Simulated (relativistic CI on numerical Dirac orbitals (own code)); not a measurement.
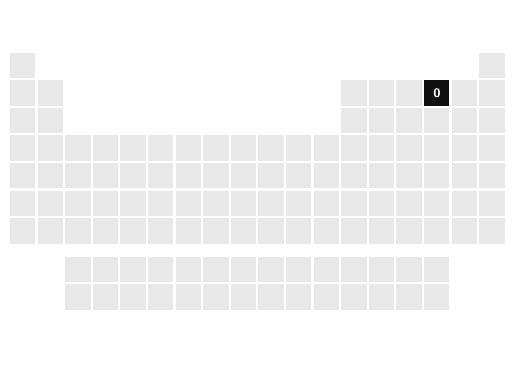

The place of oxygen in the periodic table.

# O³⁺: relativistic CI calculation

System: O³⁺.
Method: Dirac-Coulomb-Breit CI, KLI orbitals optimised for each configuration, model QED (radiative potential, 1s self-energy scaled to tabulated hydrogen-like ionisation energies), numerical settings as typed (relativistic CI on numerical Dirac orbitals, in-house).

## Input
```
atom O  Z=8  charge=3  electrons=5
nucleus A=16  rms_radius_fm=2.6991
hamiltonian dirac-coulomb  breit=on  qed=on  c_scale=1
orbitals kli  potential=per-configuration
slater_scale 1
correlation none
mixing on
grid step=0.0125 r_max=19.8
scf mixing=0.4 start=green max_iterations=79 tolerance=2e-08 node_fill=0.05
configurations
  [He] 2s2 2p
  [He] 2s 2p2
  [He] 2s2 2p
end
```

Hardware: 1 CPU thread, shared host.

The run was one of a batch that the task file lists, launched with:
```bash
python <driver script> task.json out
```

The program writes its results to a structured record and prints no log; tables and figures of this report are taken from that record.

## Outcome

| quantity | value |
| --- | --- |
| outcome | refused by the program |

## Diagnosis

The input is odd on purpose: configuration. The program refused the input; the driver noted: a configuration is listed twice.
